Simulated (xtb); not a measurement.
# Geometry relaxation, with input and output: CH$_{4}$GaNO$_{2}$ (part 1 of 2)

System: CH$_{4}$GaNO$_{2}$.
Method: GFN2-xTB, ALPB solvent ethylacetate (xtb 6.7.1).

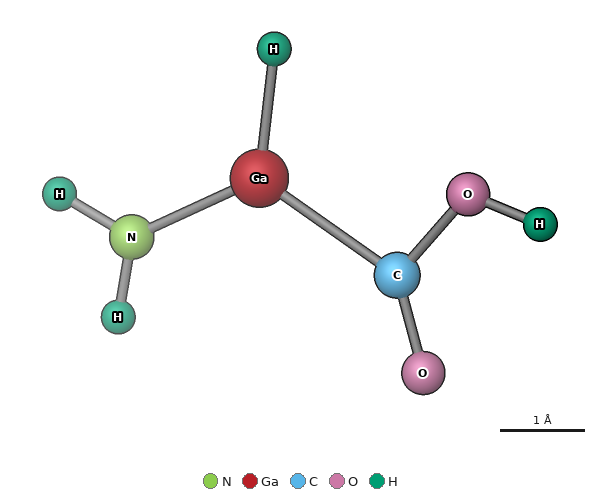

Figure 1. The input geometry (ball-and-stick view, seen at a tilt). Sticks mark near contacts.

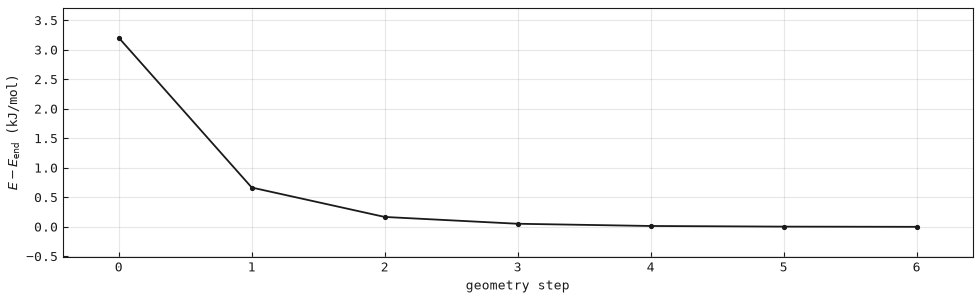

Figure 2. Progress of the relaxation, step by step (steps are counted from 0).

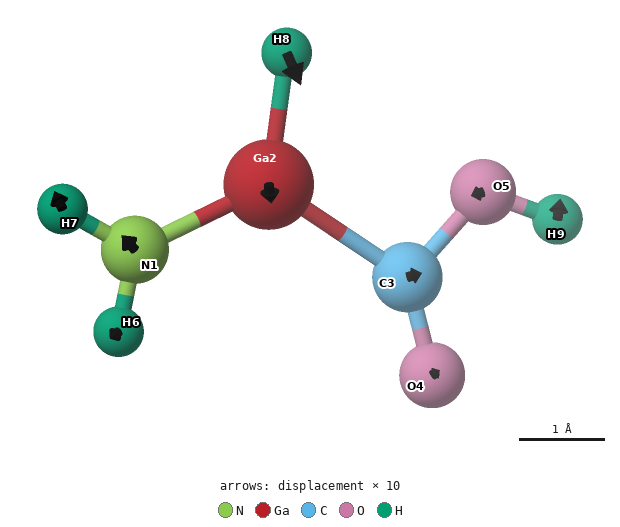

Figure 3. The starting structure with the displacements as black arrows, magnified 10 times (ball-and-stick view, seen at a tilt). The two geometries are laid on each other by the best rigid fit. The energy falls by 3.21 kJ/mol in 6 geometry steps. H8 moves most after the best rigid fit: 0.043 Å. By element the largest moves are H 0.043 Å, Ga 0.026 Å, N 0.026 Å, C 0.019 Å, O 0.016 Å. Distances before and after: C3–O5 1.363 → 1.335 Å, N1–H6 0.991 → 1.015 Å, Ga2–H8 1.577 → 1.563 Å, O5–H9 0.969 → 0.979 Å. Among the angles that change: N1–Ga2–C3 121.9° → 124.2°, Ga2–N1–H6 126.2° → 124.1°. (Atoms are counted from 1 in the order of the input.)

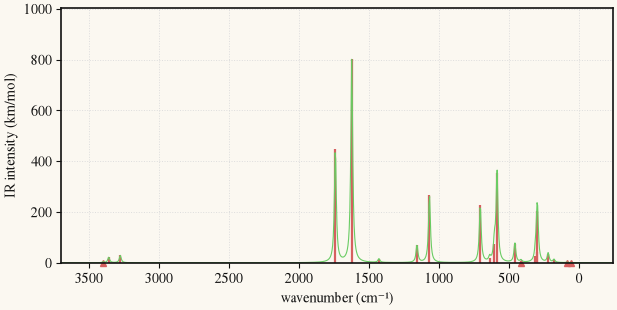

Figure 4. Harmonic infrared spectrum, unscaled: sticks (degenerate modes added up, dark ones marked on the axis) with a Lorentzian envelope of 16 cm⁻¹ full width, scaled to the tallest stick. 21 modes from 53 to 3395 cm⁻¹, none imaginary. The strongest line is at 1621 cm⁻¹ (801 km/mol).

The input that produced these results follows, with the program's output.

The input (start.xyz):
```
9

N     -0.674906     1.917584    -0.530792
Ga     0.450811     0.554931    -0.171447
C     -0.231660    -1.292225     0.378005
O     -1.292345    -1.829328     0.591978
O      0.961550    -1.936213     0.520464
H     -1.664380     1.887974    -0.481902
H     -0.406250     2.866218    -0.799213
H      2.017610     0.683631    -0.298018
H      0.854594    -2.856576     0.804552
```

Run as:
```bash
xtb start.xyz --bhess --alpb ethylacetate bar1M > out.txt 2> xtb.err
```

The program's output:
```
* xtb version 6.7.1
   ID    Z sym.   atoms
    1    7 N      1
    2   31 Ga     2
    3    6 C      3
    4    8 O      4, 5
    5    1 H      6-9

           -------------------------------------------------
          |                Calculation Setup                |
           -------------------------------------------------

          program call               : xtb start.xyz --bhess --alpb ethylacetate bar1M
          coordinate file            : start.xyz
          omp threads                :                     1

           -------------------------------------------------
          |                 G F N 2 - x T B                 |
           -------------------------------------------------

      * Hamiltonian:
        H0-scaling (s, p, d)           1.850000    2.230000    2.230000
        zeta-weighting                 0.500000
      * Dispersion:
        s8                             2.700000
        a1                             0.520000
        a2                             5.000000
        s9                             5.000000
      * Repulsion:
        kExp                           1.500000    1.000000
        rExp                           1.000000
      * Coulomb:
        alpha                          2.000000
        third order                    shell-resolved
        anisotropic                    true
        a3                             3.000000
        a5                             4.000000
        cn-shift                       1.200000
        cn-exp                         4.000000
        max-rad                        5.000000

      * Solvation model:               ALPB
        Solvent                        ethylacetate
        Parameter file                 internal GFN2-xTB/ALPB
        Dielectric constant                6.0200E+00
        Reference state                gsolv [1 bar gas/1 M solution]
        Free energy shift                  5.4500E-03 Eh       3.4200E+00 kcal/mol
        Temperature                        2.9815E+02 K
        Density                            8.8300E-01 kg/L
        Solvent mass                       7.2106E+01 g/mol
        Interaction kernel             P16
        Born radius scaling (c1)           1.6473E+00
        Born radii integrator          GBOBC
        Born offset                        0.0000E+00 a0       0.0000E+00 AA
        H-bond correction              true
        Ion screening                  false
        Surface tension                    1.0000E-05 Eh       1.5569E+01 dyn/cm
        Grid points                               230 per atom

          ...................................................
          :                      SETUP                      :
          :.................................................:
          :  # basis functions                  30          :
          :  # atomic orbitals                  29          :
          :  # shells                           15          :
          :  # electrons                        28          :
          :  max. iterations                   250          :
          :  Hamiltonian                  GFN2-xTB          :
          :  restarted?                      false          :
          :  GBSA solvation                   true          :
          :  PC potential                    false          :
          :  electronic temp.          300.0000000     K    :
          :  accuracy                    1.0000000          :
          :  -> integral cutoff          0.2500000E+02      :
          :  -> integral neglect         0.1000000E-07      :
          :  -> SCF convergence          0.1000000E-05 Eh   :
          :  -> wf. convergence          0.1000000E-03 e    :
          :  Broyden damping             0.4000000          :
          :  net charge                          0          :
          :  unpaired electrons                  0          :
          ...................................................

 iter      E             dE          RMSdq      gap      omega  full diag
   1    -16.4971213 -0.164971E+02  0.157E+01    3.32       0.0  T
   2    -16.5385607 -0.414394E-01  0.945E+00    3.50       1.0  T
   3    -16.5257487  0.128121E-01  0.282E+00    3.76       1.0  T
   4    -16.5411882 -0.154395E-01  0.104E+00    3.20       1.0  T
   5    -16.5441193 -0.293113E-02  0.217E-01    3.46       1.0  T
   6    -16.5441371 -0.177817E-04  0.998E-02    3.49       1.0  T
   7    -16.5441444 -0.730758E-05  0.229E-02    3.49       1.5  T
   8    -16.5441446 -0.191061E-06  0.855E-03    3.49       3.9  T
   9    -16.5441447 -0.562223E-07  0.315E-03    3.49      10.6  T
  10    -16.5441447 -0.611714E-08  0.118E-03    3.49      28.3  T
  11    -16.5441447 -0.141366E-08  0.390E-04    3.49      85.6  T
  12    -16.5441447 -0.715126E-10  0.590E-05    3.49     565.0  T

   *** convergence criteria satisfied after 12 iterations ***

         #    Occupation            Energy/Eh            Energy/eV
      -------------------------------------------------------------
         1        2.0000           -0.7475071             -20.3407
       ...           ...                  ...                  ...
         8        2.0000           -0.5458403             -14.8531
         9        2.0000           -0.5085060             -13.8372
        10        2.0000           -0.4932143             -13.4210
        11        2.0000           -0.4905938             -13.3497
        12        2.0000           -0.4412536             -12.0071
        13        2.0000           -0.3941362             -10.7250
        14        2.0000           -0.3927833             -10.6882 (HOMO)
        15                         -0.2646426              -7.2013 (LUMO)
        16                         -0.2293359              -6.2405
        17                         -0.1478667              -4.0237
        18                         -0.0450678              -1.2264
        19                         -0.0054684              -0.1488
       ...                                ...                  ...
        29                          1.2137380              33.0275
      -------------------------------------------------------------
                  HL-Gap            0.1281408 Eh            3.4869 eV
             Fermi-level           -0.3287129 Eh           -8.9447 eV

 SCC (total)                   0 d,  0 h,  0 min,  0.007 sec
 SCC setup                      ...        0 min,  0.000 sec (  3.476%)
 Dispersion                     ...        0 min,  0.000 sec (  0.578%)
 classical contributions        ...        0 min,  0.000 sec (  0.166%)
 integral evaluation            ...        0 min,  0.001 sec ( 13.386%)
 iterations                     ...        0 min,  0.004 sec ( 52.526%)
 molecular gradient             ...        0 min,  0.002 sec ( 28.418%)
 printout                       ...        0 min,  0.000 sec (  1.283%)

         :::::::::::::::::::::::::::::::::::::::::::::::::::::
         ::                     SUMMARY                     ::
         :::::::::::::::::::::::::::::::::::::::::::::::::::::
         :: total energy             -16.425746518221 Eh    ::
         :: total w/o Gsasa/hb       -16.417101604824 Eh    ::
         :: gradient norm              0.040460915473 Eh/a0 ::
         :: HOMO-LUMO gap              3.486887517695 eV    ::
         ::.................................................::
         :: SCC energy               -16.544142585256 Eh    ::
         :: -> isotropic ES            0.066582415890 Eh    ::
         :: -> anisotropic ES          0.002290634024 Eh    ::
         :: -> anisotropic XC         -0.000442636807 Eh    ::
         :: -> dispersion             -0.004282639646 Eh    ::
         :: -> Gsolv                  -0.013102505746 Eh    ::
         ::    -> Gelec               -0.004457592349 Eh    ::
         ::    -> Gsasa               -0.010963338404 Eh    ::
         ::    -> Ghb                 -0.003131618036 Eh    ::
         ::    -> Gshift               0.005450043043 Eh    ::
         :: repulsion energy           0.118396067035 Eh    ::
         :: add. restraining           0.000000000000 Eh    ::
         :: total charge              -0.000000000000 e     ::
         :::::::::::::::::::::::::::::::::::::::::::::::::::::

metadynamics with 1 initial structures loaded
           -------------------------------------------------
          |           Optimal kpush determination           |
           -------------------------------------------------
      -----------------------------------------------------------
     |                   =====================                   |
     |                        A N C O P T                        |
     |                   =====================                   |
     |               Approximate Normal Coordinate               |
     |                Rational Function Optimizer                |
      -----------------------------------------------------------
target rmsd / Å         0.100000
unbiased initial rmsd   0.024727

iter. min.        max.        rmsd       kpush
final kpush: -0.000000
           -------------------------------------------------
          |            Biased Numerical Hessian             |
           -------------------------------------------------
kpush                :  -0.00000
alpha                :   1.00000
step length          :   0.00500
SCC accuracy         :   0.30000
Hessian scale factor :   1.00000
frozen atoms in %    :   0.00000    0
RMS gradient         :   0.00035
estimated CPU  time      0.00 min

writing file <hessian>.

 projected vibrational frequencies (cm⁻¹)
eigval :       -0.00    -0.00    -0.00     0.00     0.00     0.00
eigval :       53.09    84.73   176.28   217.80   294.78   299.32
eigval :      308.66   412.08   455.65   582.93   601.46   635.61
eigval :      702.93  1065.63  1154.67  1426.22  1620.52  1737.63
eigval :     3273.36  3355.72  3394.91
           -------------------------------------------------
          |                Property Printout                |
           -------------------------------------------------

    * Orbital Energies and Occupations
```

The xtb run behind this (9 atoms in its input) took 0.39 s of wall time on one thread of Intel Xeon Platinum 8259CL (Skylake/Cascade Lake). The host was shared, so the time is rough.
